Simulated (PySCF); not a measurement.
# Excited-state calculation of CH₅GaS

- system: CH₅GaS (GaH2(SMe)), SMILES [H][Ga]([H])[S]C
- method: ADC(2)/ANO-RCC-MB, RHF, sfX2C (PySCF 2.14.0)

The geometry comes from this level: GFN2-xTB.

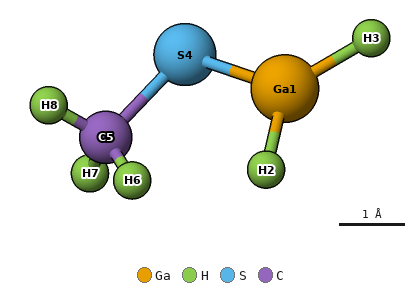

**Figure 1.** The structure (ball-and-stick view, seen at a tilt; atoms are numbered from 1 in the order of the input). Sticks mark near contacts. Bond lengths as drawn: C–H 1.09 to 1.10 Å, C–S 1.84 Å, Ga–H 1.57 to 1.58 Å and Ga–S 2.22 Å.

## Input (job.py)
```python
from pyscf import gto, scf, adc

molecule = gto.Mole()
molecule.atom = [
    ('Ga', (0.422570, 1.395820, -0.873450)),
    ('H', (1.731140, 0.515930, -1.012810)),
    ('H', (0.410520, 2.830100, -1.511530)),
    ('S', (-1.270960, 0.487690, 0.235900)),
    ('C', (-0.437260, -1.080470, 0.718640)),
    ('H', (0.556220, -1.144030, 0.261910)),
    ('H', (-1.057690, -1.904290, 0.380080)),
    ('H', (-0.354550, -1.100740, 1.801250)),
]
molecule.spin = 0
molecule.basis = 'ano-rcc-mb'
molecule.max_memory = 1860
molecule.verbose = 3
molecule.build()

mf = scf.RHF(molecule)
mf = mf.sfx2c1e()
mf.conv_tol = 1e-10
mf.kernel()
if not mf.converged:
    mf = mf.newton().run(mf.mo_coeff, mf.mo_occ)

myadc = adc.ADC(mf, frozen=15)
myadc.method = 'adc(2)'

myadc.method_type = 'ee'
e, vec, osc, x = myadc.kernel(nroots=3)

roots = e * 27.211386
print('root  energy (eV)  strength')
for i, (w, f) in enumerate(zip(roots, osc), 1):
    print('%3d %10.4f %10.5f' % (i, w, f))
```

Run as:
```bash
OMP_NUM_THREADS=1 python job.py
```

## Output
```
converged SCF energy = -2381.49284309557
MP2 correlation energy of reference state (a.u.) = -0.10298474
root  energy (eV)  strength
  1     4.9244    0.12314
  2     5.4385    0.00355
  3     6.3617    0.00015
```

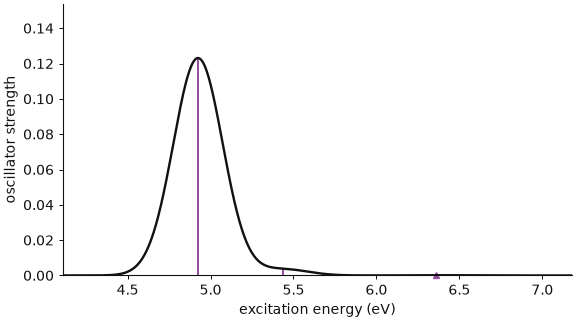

**Figure 2.** Computed excitations as sticks (degenerate states added up, dark ones marked on the axis), with a Gaussian envelope of 0.35 eV full width at half maximum, scaled to the tallest. Of the 3 states the lowest lies at 4.92 eV (f = 0.123); the strongest line is at 4.92 eV, or 252 nm (f = 0.123).

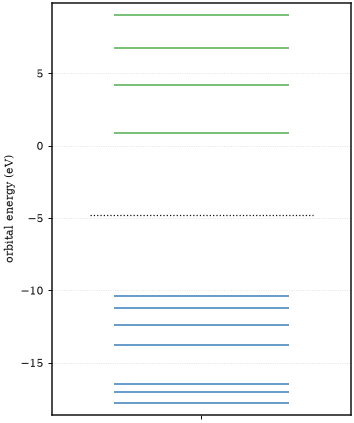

**Figure 3.** Orbital energies near the frontier (SCF reference); the dotted line parts filled from empty levels, and levels within 0.02 eV of each other stand side by side. Highest filled −10.43 eV, lowest empty 0.87 eV, 11.30 eV apart.

## Results in brief

- outcome: converged
- SCF energy: −2381.492843 hartree
- correlation energy: −0.102985 hartree
- basis functions: 37
- HOMO of the SCF reference: −10.43 eV
- LUMO of the SCF reference: 0.87 eV
- lowest excitation: 4.92 eV
- hardware: 1 thread of Arm Neoverse V1, 24 GiB of memory available, shared host
- wall time: 6.3 s
- peak memory: 0.16 GiB
